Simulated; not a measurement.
# Phonon-limited resistivity of BaZnCu in the AlB2 type

Wanted: the electron–phonon coupling λ, α²F(ω) and the phonon-limited resistivity of BaZnCu in the AlB2 type, on meshes from cheap to dear.

Method: DFT PBE, scalar-relativistic, plane waves, PAW; PAW set soft_1.

The structure was built from a prototype and need not be the compound's stable phase.

### 1. The starting structure

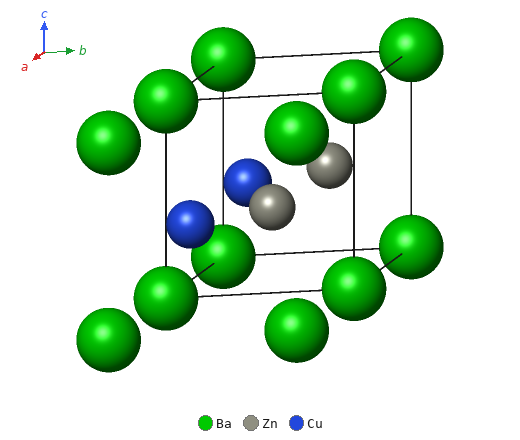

The starting structure, seen slightly off an axis (barium green, zinc grey, copper blue). 2×1×1 cells are drawn. Some periodic images of atoms are drawn too.

### 2. Relaxation

Lattice constant and positions set the bands and the force constants, so the cell is relaxed first.

The input, input.yaml:

```yaml
crystal:
  lattice:
    - [4.62807, 0.0, 0.0]
    - [-2.31404, 4.00803, 0.0]
    - [0.0, 0.0, 4.85947]
  atoms:
    - { symbol: Ba, position: [0.0, 0.0, 0.0] }
    - { symbol: Zn, position: [0.33333333, 0.66666667, 0.5] }
    - { symbol: Cu, position: [0.66666667, 0.33333333, 0.5] }
kpoints:
  mp_grid: { grid: [9, 9, 6] }
hamiltonian:
  xc: pbe
  pseudopotentials: { kind: paw, paw: { folder: soft_1 } }
scf:
  occupations: { method: gaussian, width: 0.1 }
output:
  forces: true
  stress: true
  eigenvalues: true
relax:
  adjacent_minimum: "off"
  f_tol: 0.005
  max_steps: 80
  cell: { stress_tol: 0.05 }
```

The run is started by

```sh
$ dft run input.yaml --threads 4 --pin off --max-ram 12288MiB --backend cpu --events-out ev --progress --plain --runs-dir out
```

Numbers of over 12 decimals in the logs are rounded to 6 here.

Output:

```text
Engine: dft, aarch64-unknown-linux-gnu
Pseudopotentials: kind: paw
Pseudopotential: Ba, paw, valence charge 10, recommended cutoff 420 eV (normal), soft_1/Ba.paw
Pseudopotential: Zn, paw, valence charge 12, recommended cutoff 420 eV (normal), soft_1/Zn.paw
Pseudopotential: Cu, paw, valence charge 19, recommended cutoff 420 eV (normal), soft_1/Cu.paw
Functional definition: PBE
  parameter kappa = 0.804
  parameter beta = 0.066725
  exchange = pbe_x(kappa = kappa, mu = beta*pi^2/3)
  correlation = pbe_c(beta = beta)
Crystal: 3 atoms, lattice volume = 90.140 Å³
Basis set: ecut = 420 eV, 1739 PW (Γ), exchange–correlation on 64×64×72 points (8 copies of the dense FFT grid, shifted against one another)
Bands: 25, of which v1, the nominal top of the filled ones, is band 21 counted from 1 (20 counted from 0)
Symmetry: 12 space group operations
Space group: P-6m2 (ITA 187), of the structure as read, at distance tolerance 4.5e-5 Å
k-points: 48 of 486 (time reversal used)
Non-local potential: Ba, projectors of the file, l = 0: 3, l = 1: 2, l = 2: 2, l = 3: 2
Non-local potential: Zn, projectors of the file, l = 0: 2, l = 1: 2, l = 2: 3, l = 3: 1
Non-local potential: Cu, projectors of the file, l = 0: 3, l = 1: 2, l = 2: 3, l = 3: 1
PAW form: soft (Blöchl's): semilocal exchange-correlation on the pseudo side does not see the compensation charge
PAW one-centre angular grid: Ba, 194 points (default); XC on 64 Gauss nodes
PAW one-centre angular grid: Zn, 590 points (default); XC on 64 Gauss nodes
PAW one-centre angular grid: Cu, 590 points (default); XC on 64 Gauss nodes
Initial density: superposition of atomic densities (chi_scale 0.1, normalization cell, long waves kept (reshape's long-wave potential 0.00 eV rms))
Initial wavefunctions: pseudopotential atomic-orbital guess
Functional: x = pbe(κ = 0.804, μ = 0.219515), c = pbe(β = 0.066725)
SCF iter   1: F=—  HF=-15910.124109 eV  |F-HF|=—  |Δ(HF+E_count)|=         —  Δρ=7.74e-1  dr2=4.92e2  ethr=3.10e-3  ⟨swp⟩=9.0  Hψ=6863  notcnv=0
preconditioner: auto → Kerker (q_TF=auto, 2.393 Å⁻¹)  [metal: Δε(μ)=0.003 eV  Ē_g=7.546 eV  σ=0.100 eV  W_gap=0.02  n_scr=20 (ndim 8)  ℏωp=21.8 eV  f_vac=0.000  D(μ)=11.29/eV (n_scr^D=162)]
SCF iter   2: F=—  HF=-15894.455189 eV  |F-HF|=—  |Δ(HF+E_count)|=    1.57e1  Δρ=1.61e-1  dr2=2.17e1  ethr=3.10e-3  ⟨swp⟩=4.1  Hψ=3390  notcnv=0  defer=1
SCF iter   3: F=—  HF=-15894.321973 eV  |F-HF|=—  |Δ(HF+E_count)|=   1.33e-1  Δρ=8.23e-2  dr2=6.13e0  ethr=3.10e-3  ⟨swp⟩=3.1  Hψ=2337  notcnv=0  defer=10
SCF iter   4: F=—  HF=-15894.458197 eV  |F-HF|=—  |Δ(HF+E_count)|=   1.36e-1  Δρ=4.98e-2  dr2=2.30e0  ethr=3.10e-3  ⟨swp⟩=2.2  Hψ=2044  notcnv=0  defer=10
SCF iter   5: F=—  HF=-15894.346038 eV  |F-HF|=—  |Δ(HF+E_count)|=   1.12e-1  Δρ=3.42e-2  dr2=1.20e0  ethr=3.10e-3  ⟨swp⟩=1.5  Hψ=1568  notcnv=0  defer=10
SCF iter   6: F=—  HF=-15894.233915 eV  |F-HF|=—  |Δ(HF+E_count)|=   1.12e-1  Δρ=1.36e-2  dr2=2.10e-1  ethr=2.93e-3  ⟨swp⟩=2.1  Hψ=1407  notcnv=0  defer=12
SCF iter   7: F=—  HF=-15894.212523 eV  |F-HF|=—  |Δ(HF+E_count)|=   2.14e-2  Δρ=7.48e-3  dr2=5.13e-2  ethr=5.12e-4  ⟨swp⟩=1.8  Hψ=1593  notcnv=0  defer=13
SCF iter   8: F=—  HF=-15894.208185 eV  |F-HF|=—  |Δ(HF+E_count)|=   4.34e-3  Δρ=4.11e-3  dr2=1.61e-2  ethr=1.25e-4  ⟨swp⟩=1.0  Hψ=1236  notcnv=0  defer=14
SCF iter   9: F=—  HF=-15894.206256 eV  |F-HF|=—  |Δ(HF+E_count)|=   1.93e-3  Δρ=1.25e-3  dr2=1.28e-3  ethr=3.93e-5  ⟨swp⟩=1.9  Hψ=1316  notcnv=0  defer=14
SCF iter  10: F=—  HF=-15894.206128 eV  |F-HF|=—  |Δ(HF+E_count)|=   1.28e-4  Δρ=1.48e-4  dr2=1.54e-5  ethr=3.13e-6  ⟨swp⟩=2.0  Hψ=1509  notcnv=0  defer=14
SCF iter  11: F=—  HF=-15894.206127 eV  |F-HF|=—  |Δ(HF+E_count)|=   8.29e-7  Δρ=2.91e-5  dr2=1.07e-6  ethr=3.75e-8  ⟨swp⟩=2.4  Hψ=1778  notcnv=0  defer=14
SCF iter  12: F=—  HF=-15894.206127 eV  |F-HF|=—  |Δ(HF+E_count)|=   1.19e-7  Δρ=1.55e-5  dr2=2.62e-7  ethr=2.60e-9  ⟨swp⟩=2.0  Hψ=1600  notcnv=0  defer=14
SCF iter  13: F=-15894.206127 eV  HF=-15894.206127 eV  |F-HF|=8.98e-9  |Δ(HF+E_count)|=   1.42e-8  Δρ=6.36e-6  dr2=4.62e-8  ethr=2.44e-10  ⟨swp⟩=8.6  Hψ=6091  notcnv=0
SCF 1 converged in 13 iterations: F = -15894.206127 eV  dr2 = 4.62e-8
  greatest PAW one-centre occupation: 1.000 electrons in one spin orbital (limit 2), on the Cu atom at site 2 (counted from 0), in its partial waves of l = 0
relax step   1: F+E_penalty+E_count = -15894.20612703 eV  Δ(F+E_penalty+E_count) = +0.000e0 eV  max|allowed force component| = 5.551e-17 eV/Å  Δτ_max = 0.0000 Å  P = -2.788 GPa  Ω = 90.140 Å³  (13 SCF iters, dr2 threshold 1.00e-7 eV, accepted)
Crystal: 3 atoms, lattice volume = 84.187 Å³
Basis set: ecut = 420 eV, 1641 PW (Γ), exchange–correlation on 64×64×72 points (8 copies of the dense FFT grid, shifted against one another)
Initial density: handed on by an earlier stage of this run
Initial wavefunctions: those handed on with the density
iter 1 solved again at ethr=7.34e-4 eV; its pass at ethr=3.10e-3 eV (dr2=3.01e-1 eV) is discarded
SCF iter   1: F=—  HF=-15894.324306 eV  |F-HF|=—  |Δ(HF+E_count)|=         —  Δρ=2.05e-2  dr2=3.04e-1  ethr=7.34e-4  ⟨swp⟩=1.0  Hψ=6792  notcnv=0
preconditioner: auto → Kerker (q_TF=auto, 2.420 Å⁻¹)  [metal: Δε(μ)=0.050 eV  Ē_g=8.130 eV  σ=0.100 eV  W_gap=0.27  n_scr=20 (ndim 8)  ℏωp=22.5 eV  f_vac=0.000  D(μ)=2.00/eV (n_scr^D=8)]
SCF iter   2: F=—  HF=-15894.289706 eV  |F-HF|=—  |Δ(HF+E_count)|=   3.46e-2  Δρ=3.28e-3  dr2=2.18e-2  ethr=7.34e-4  ⟨swp⟩=2.0  Hψ=1673  notcnv=0
SCF iter   3: F=—  HF=-15894.284203 eV  |F-HF|=—  |Δ(HF+E_count)|=   5.50e-3  Δρ=2.67e-3  dr2=1.22e-2  ethr=5.32e-5  ⟨swp⟩=2.0  Hψ=1800  notcnv=0
SCF iter   4: F=—  HF=-15894.282488 eV  |F-HF|=—  |Δ(HF+E_count)|=   1.71e-3  Δρ=8.69e-4  dr2=1.32e-3  ethr=2.98e-5  ⟨swp⟩=2.0  Hψ=1451  notcnv=0  defer=2
SCF iter   5: F=—  HF=-15894.283025 eV  |F-HF|=—  |Δ(HF+E_count)|=   5.36e-4  Δρ=1.54e-3  dr2=1.07e-3  ethr=3.22e-6  ⟨swp⟩=2.0  Hψ=1784  notcnv=0  defer=2
SCF iter   6: F=—  HF=-15894.282456 eV  |F-HF|=—  |Δ(HF+E_count)|=   5.69e-4  Δρ=2.01e-4  dr2=4.26e-5  ethr=2.60e-6  ⟨swp⟩=2.0  Hψ=1454  notcnv=0  defer=2
SCF iter   7: F=—  HF=-15894.282480 eV  |F-HF|=—  |Δ(HF+E_count)|=   2.42e-5  Δρ=1.47e-4  dr2=1.38e-5  ethr=1.04e-7  ⟨swp⟩=2.0  Hψ=1782  notcnv=0  defer=2
SCF iter   8: F=—  HF=-15894.282478 eV  |F-HF|=—  |Δ(HF+E_count)|=   1.89e-6  Δρ=1.76e-5  dr2=3.83e-7  ethr=3.37e-8  ⟨swp⟩=2.0  Hψ=1761  notcnv=0  defer=2
SCF iter   9: F=-15894.282478 eV  HF=-15894.282478 eV  |F-HF|=2.55e-8  |Δ(HF+E_count)|=   4.23e-8  Δρ=8.34e-6  dr2=6.48e-8  ethr=7.32e-10  ⟨swp⟩=6.8  Hψ=5614  notcnv=0
[...]
SCF iter   2: F=—  HF=-15894.298215 eV  |F-HF|=—  |Δ(HF+E_count)|=   1.51e-2  Δρ=2.00e-3  dr2=7.57e-3  ethr=3.04e-4  ⟨swp⟩=2.0  Hψ=1450  notcnv=0
SCF iter   3: F=—  HF=-15894.295882 eV  |F-HF|=—  |Δ(HF+E_count)|=   2.33e-3  Δρ=1.77e-3  dr2=4.99e-3  ethr=1.85e-5  ⟨swp⟩=2.0  Hψ=1509  notcnv=0
SCF iter   4: F=—  HF=-15894.295185 eV  |F-HF|=—  |Δ(HF+E_count)|=   6.96e-4  Δρ=6.42e-4  dr2=5.38e-4  ethr=1.22e-5  ⟨swp⟩=2.0  Hψ=1491  notcnv=0
SCF iter   5: F=—  HF=-15894.295472 eV  |F-HF|=—  |Δ(HF+E_count)|=   2.87e-4  Δρ=1.03e-3  dr2=4.71e-4  ethr=1.31e-6  ⟨swp⟩=2.0  Hψ=1823  notcnv=0
SCF iter   6: F=—  HF=-15894.295197 eV  |F-HF|=—  |Δ(HF+E_count)|=   2.76e-4  Δρ=1.26e-4  dr2=1.77e-5  ethr=1.15e-6  ⟨swp⟩=2.0  Hψ=1795  notcnv=0
SCF iter   7: F=—  HF=-15894.295211 eV  |F-HF|=—  |Δ(HF+E_count)|=   1.42e-5  Δρ=8.97e-5  dr2=5.12e-6  ethr=4.31e-8  ⟨swp⟩=2.0  Hψ=1792  notcnv=0
SCF iter   8: F=—  HF=-15894.295210 eV  |F-HF|=—  |Δ(HF+E_count)|=   4.05e-7  Δρ=2.12e-5  dr2=3.42e-7  ethr=1.25e-8  ⟨swp⟩=2.0  Hψ=1870  notcnv=0
SCF iter   9: F=-15894.295211 eV  HF=-15894.295211 eV  |F-HF|=1.56e-8  |Δ(HF+E_count)|=   8.09e-8  Δρ=4.94e-6  dr2=3.09e-8  ethr=7.32e-10  ⟨swp⟩=6.1  Hψ=5352  notcnv=0
SCF 3 converged in 9 iterations: F = -15894.295211 eV  dr2 = 3.09e-8
relax step   3: F+E_penalty+E_count = -15894.29521051 eV  Δ(F+E_penalty+E_count) = -1.273e-2 eV  max|allowed force component| = 2.313e-17 eV/Å  Δτ_max = 0.0000 Å  P = +0.266 GPa  Ω = 80.436 Å³  energy of the carried Pulay correction = +2.470e-3 eV  (9 SCF iters, dr2 threshold 3.00e-7 eV, accepted)
[...]
relax step   4: F+E_penalty+E_count = -15894.29582619 eV  Δ(F+E_penalty+E_count) = -6.157e-4 eV  max|allowed force component| = 5.089e-17 eV/Å  Δτ_max = 0.0000 Å  P = +0.021 GPa  Ω = 80.967 Å³  energy of the carried Pulay correction = +2.325e-3 eV  (7 SCF iters, dr2 threshold 3.00e-7 eV, accepted)
[...]
relax step   5: F+E_penalty+E_count = -15894.29626216 eV  Δ(F+E_penalty+E_count) = -4.360e-4 eV  max|allowed force component| = 1.773e-17 eV/Å  Δτ_max = 0.0000 Å  P = +0.002 GPa  Ω = 80.892 Å³  energy of the carried Pulay correction = +2.339e-3 eV  (6 SCF iters, dr2 threshold 3.01e-8 eV, accepted)
[...]
relax step   6: F+E_penalty+E_count = -15894.29632352 eV  Δ(F+E_penalty+E_count) = -6.135e-5 eV  max|allowed force component| = 1.149e-16 eV/Å  Δτ_max = 0.0000 Å  P = +0.001 GPa  Ω = 80.843 Å³  energy of the carried Pulay correction = +2.350e-3 eV  (10 SCF iters, accepted)
Basis set: ecut = 420 eV, 1581 PW (Γ), exchange–correlation on 64×64×64 points (8 copies of the dense FFT grid, shifted against one another)
Initial wavefunctions: pseudopotential atomic-orbital guess (no wavefunctions were taken with the density)
iter 1 solved again at ethr=1.44e-6 eV; its pass at ethr=3.10e-3 eV (dr2=5.92e-4 eV) is discarded
SCF iter   1: F=—  HF=-15894.293848 eV  |F-HF|=—  |Δ(HF+E_count)|=         —  Δρ=1.92e-4  dr2=1.02e-5  ethr=1.44e-6  ⟨swp⟩=2.7  Hψ=8510  notcnv=0
preconditioner: auto → Kerker (q_TF=auto, 2.436 Å⁻¹)  [metal: Δε(μ)=0.041 eV  Ē_g=8.389 eV  σ=0.100 eV  W_gap=0.23  n_scr=20 (ndim 8)  ℏωp=23.0 eV  f_vac=0.000  D(μ)=2.06/eV (n_scr^D=20)]
SCF iter   2: F=—  HF=-15894.293854 eV  |F-HF|=—  |Δ(HF+E_count)|=   6.24e-6  Δρ=3.13e-4  dr2=4.11e-5  ethr=2.50e-8  ⟨swp⟩=2.0  Hψ=2183  notcnv=0
SCF iter   3: F=—  HF=-15894.293855 eV  |F-HF|=—  |Δ(HF+E_count)|=   8.18e-7  Δρ=4.74e-5  dr2=3.99e-7  ethr=2.50e-8  ⟨swp⟩=2.0  Hψ=1794  notcnv=0
SCF iter   4: F=—  HF=-15894.293855 eV  |F-HF|=—  |Δ(HF+E_count)|=   1.62e-7  Δρ=1.70e-5  dr2=1.08e-7  ethr=9.74e-10  ⟨swp⟩=2.0  Hψ=2187  notcnv=0
SCF iter   5: F=—  HF=-15894.293855 eV  |F-HF|=—  |Δ(HF+E_count)|=   3.56e-7  Δρ=7.39e-6  dr2=2.18e-8  ethr=2.63e-10  ⟨swp⟩=2.0  Hψ=1799  notcnv=0
SCF iter   6: F=—  HF=-15894.293855 eV  |F-HF|=—  |Δ(HF+E_count)|=   8.22e-9  Δρ=4.88e-6  dr2=1.19e-8  ethr=5.32e-11  ⟨swp⟩=2.0  Hψ=2177  notcnv=0
SCF iter   7: F=—  HF=-15894.293855 eV  |F-HF|=—  |Δ(HF+E_count)|=   3.19e-9  Δρ=8.92e-7  dr2=6.01e-10  ethr=2.90e-11  ⟨swp⟩=2.0  Hψ=1733  notcnv=0
SCF iter   8: F=—  HF=-15894.293855 eV  |F-HF|=—  |Δ(HF+E_count)|=  3.82e-11  Δρ=2.26e-7  dr2=4.69e-11  ethr=1.47e-12  ⟨swp⟩=2.0  Hψ=2135  notcnv=0
SCF iter   9: F=-15894.293855 eV  HF=-15894.293855 eV  |F-HF|=1.82e-12  |Δ(HF+E_count)|=  3.64e-12  Δρ=9.58e-8  dr2=1.05e-11  ethr=1.00e-12  ⟨swp⟩=5.2  Hψ=5010  notcnv=0
SCF 7 converged in 9 iterations: F = -15894.293855 eV  dr2 = 1.05e-11
relax step   7: F+E_penalty+E_count = -15894.29385506 eV  Δ(F+E_penalty+E_count) = +2.468e-3 eV  max|allowed force component| = 8.095e-17 eV/Å  Δτ_max = 0.0000 Å  P = +0.000 GPa  Ω = 80.843 Å³  stress off target by 1.08e-2 GPa  SCF on the basis re-selected at this cell (its energy is not comparable with the rows above)  (9 SCF iters)
basis re-selected at this cell: Δ(F+E_penalty+E_count) = +2.468e-3 eV, ΔP = -0.000 GPa vs the last step (what re-selecting the basis moved, of the pressure what is left beyond the Pulay correction that the steps carried, after the strain that the cell walked since its last selection, with what the two solves' SCF thresholds leave and, on support functions, any second-order correction that the steps lacked; it is no measure of the basis error at this ecutwfc). The dense FFT grid was sized anew with the basis: this SCF ran on 32×32×32 points, the steps before it on 32×32×36, so part of this shift can come from that change (see relax.cell in the input reference). [rest of the remark cut]
SCF converged after 9 iterations
Free energy (F): -15894.293855 eV
Harris-Foulkes:  -15894.293855 eV  (|F-HF|=1.82e-12)
Internal energy: -15894.283549 eV  (E = F + TS)
E sigma→0 (E₀):  -15894.288702 eV
Entropy (-TS):   -0.010306 eV (-3.435 meV/atom)
Fermi energy:    8.947982 eV
--- Per-component energies (eV) ---
  E_band       = -526.530914
  E_kinetic    = 568.124289
  E_local      = -8891.238163  (includes V_loc(G=0)·N_el)
  E_nonlocal   = 1804.288197
  E_hartree    = 3733.644310
  E_xc         = -343.303372
  E_vxc        = -265.041422  (∫ρ·V_xc dr)
  E_paw        = -8911.080486  (= ΣΔE_a)
  E_vpaw       = -1209.953390  (= ΣTr[D̂ρ^β])
  E_aug_tail   = 0.000752  (compensation charges beyond the density's cutoff)
  E_ewald      = -3854.719076
  E_smearing   = -0.010306  (= −TS)
  E_closure    = 0.000000  (closes the sum)
  Σ components = -15894.293855   (vs F -15894.293855, Δ=0.00e0)
--- Forces (eV/Å), atoms counted from 1 ---
  atom   1  Ba    -0.00000000     0.00000000     0.00000000
  atom   2  Zn     0.00000000    -0.00000000     0.00000000
  atom   3  Cu    -0.00000000     0.00000000     0.00000000
  max |Σ_I F_I| component: 9.02e-17 eV/Å
--- Stress (GPa, compression-positive) ---
        0.005711       0.000000       0.000000
        0.000000       0.005711       0.000000
        0.000000       0.000000      -0.010776
  P = ⅓ Tr σ = 0.0002 GPa (0.002 kbar)
--- Band table (eV; the first three rows and the last of 48) ---
  k-point 0: bands = [... 17 lower, 6.2546, 6.2546, 9.7358, 9.8481, 9.8481, 10.6135, 11.8566, 13.2220]
  k-point 1: bands = [... 17 lower, 6.2538, 6.2538, 8.8446, 10.0601, 10.0601, 11.1429, 12.0285, 12.4509]
  k-point 2: bands = [... 17 lower, 6.2405, 6.2405, 7.4801, 10.6717, 10.6717, 11.7281, 11.7281, 12.2366]
  k-point 47: bands = [... 17 lower, 6.3335, 6.3583, 6.5733, 9.2066, 9.2281, 9.5880, 13.3207, 14.1989]
--- Relaxed structure (6 steps of the walk, 6 accepted, 1 SCFs on fresh bases) ---
  F+E_penalty+E_count = -15894.29385506 eV   max|allowed force component| = 8.095e-17 eV/Å   (the final SCF, on the basis selected at the relaxed cell)
  cell:  # Å, volume = 80.8427 Å³
    - [4.518439, 2.8183678576524684e-6, 0.0]
    - [-2.259222, 3.913082, 0.0]
    - [0.0, 0.0, 4.572284]
  atoms:
    - { symbol: Ba, position: [0, 0, 0.0] }
    - { symbol: Zn, position: [0.333333, 0.666667, 0.5] }
    - { symbol: Cu, position: [0.666667, 0.333333, 0.5] }
```

Elapsed: 24 s, on 4 threads of Arm Neoverse V2, shared host; peak memory 0.46 GiB.

Step by step:

| step | energy less that of the first step (eV) | largest force component (eV/Å) | pressure (GPa) | volume (Å³) |
| --- | --- | --- | --- | --- |
| 1 | 0.0000 | 0.0000 | -2.79 | 90.14 |
| 2 | -0.0764 | 0.0000 | -1.13 | 84.19 |
| 3 | -0.0891 | 0.0000 | 0.27 | 80.44 |
| 4 | -0.0897 | 0.0000 | 0.02 | 80.97 |
| 5 | -0.0901 | 0.0000 | 0.00 | 80.89 |
| 6 | -0.0902 | 0.0000 | 0.00 | 80.84 |
| 7* | -0.0877 | 0.0000 | 0.00 | 80.84 |

Relaxation steps marked * repeat the geometry before them on a plane-wave basis chosen anew for their cell, so energy and pressure can jump there.

The run keeps the 12 symmetry operations that it works with, so distortions that break them were not tested.

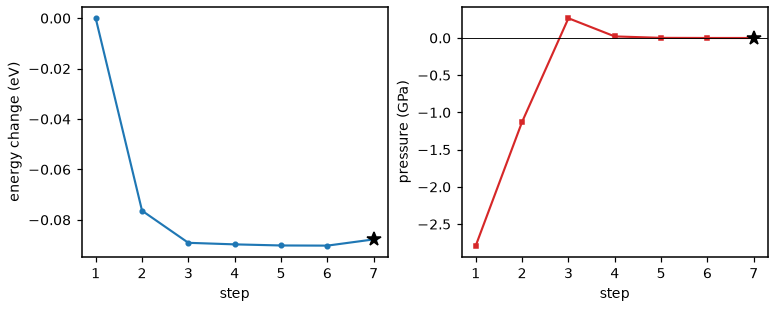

Energy and pressure along the relaxation. Stars mark steps on a basis chosen anew.

```
conventional cell, symmetrised  before  after   change
                         a (Å)   4.628  4.518   -2.4 %
                         b (Å)   4.628  4.518   -2.4 %
                         c (Å)   4.859  4.572   -5.9 %
              volume (Å³/atom)   30.05  26.95  -10.3 %
```

Final coordinates:

```cif
data_structure
_symmetry_space_group_name_H-M 'P 1'
_symmetry_Int_Tables_number 1
_cell_length_a 4.5184
_cell_length_b 4.5184
_cell_length_c 4.5723
_cell_angle_alpha 90.000
_cell_angle_beta 90.000
_cell_angle_gamma 120.000
_cell_volume 80.84
loop_
_atom_site_label
_atom_site_type_symbol
_atom_site_fract_x
_atom_site_fract_y
_atom_site_fract_z
_atom_site_occupancy
Ba1 Ba 0.00000 0.00000 0.00000 1
Zn2 Zn 0.33333 0.66667 0.50000 1
Cu3 Cu 0.66667 0.33333 0.50000 1
```

This step gave:

```
pressure          : 2.15e-4 GPa
volume per atom   : 26.95 Å³/atom
metallic on mesh  : yes
gap on the k-mesh : 0 eV
```

The largest force is now zero by symmetry and the largest stress component 0.011 GPa.

### 3. Relaxation

The relaxation is repeated from the new cell as a check.

input.yaml, the sections that differ from step 2:

```yaml
crystal:
  lattice:
    - [4.5184390227, 2.8184e-06, 0.0]
    - [-2.2592219521, 3.9130815699, 0.0]
    - [0.0, 0.0, 4.5722836673]
  atoms:
    - { symbol: Ba, position: [0.0, 0.0, 0.0] }
    - { symbol: Zn, position: [0.3333333333, 0.6666666667, 0.5] }
    - { symbol: Cu, position: [0.6666666667, 0.3333333333, 0.5] }
# kpoints, hamiltonian, scf, output, relax: as in step 2
```

Output:

```text
[the first part of the log is left out]
  E_vxc        = -265.041413  (∫ρ·V_xc dr)
  E_paw        = -8911.080509  (= ΣΔE_a)
  E_vpaw       = -1209.953490  (= ΣTr[D̂ρ^β])
  E_aug_tail   = 0.000752  (compensation charges beyond the density's cutoff)
  E_ewald      = -3854.719076
  E_smearing   = -0.010306  (= −TS)
  E_closure    = 0.000000  (closes the sum)
  Σ components = -15894.293855   (vs F -15894.293855, Δ=0.00e0)
[...]
--- Stress (GPa, compression-positive) ---
        0.005712       0.000000       0.000000
        0.000000       0.005712       0.000000
        0.000000       0.000000      -0.010774
  P = ⅓ Tr σ = 0.0002 GPa (0.002 kbar)
--- Band table (eV; the first three rows and the last of 48) ---
[...]
--- Relaxed structure (1 steps of the walk, 1 accepted, 1 SCFs on fresh bases) ---
[...]
cell:  # Å, volume = 80.8427 Å³
    - [4.518439, 2.818367669671339e-6, 0.0]
    - [-2.259222, 3.913082, 0.0]
    - [0.0, 0.0, 4.5722836673]
  atoms:
    - { symbol: Ba, position: [0.0, 0.0, 0.0] }
    - { symbol: Zn, position: [0.333333, 0.666667, 0.500000] }
    - { symbol: Cu, position: [0.666667, 0.333333, 0.500000] }
```

Elapsed: 6.7 s, on 4 threads; peak memory 0.44 GiB.

Little changed from the start: no atom moved by 0.005 Å and no cell edge by 0.1 %.

Numbers from this step:

```yaml
pressure: 2.17e-4 GPa
```

The largest force is now zero by symmetry and the largest stress component 0.011 GPa.

[end of part 1 of 3]

[Logs are printed without paths, hosts, clocks, repeated set-up lines and the standing remarks that a program may print on its own settings, such as how far it seeks lower states.]

[Hosts, paths, dates, database ids (printed as entryN), source tags and the programs' standing remarks are cut or masked in the printed files.]
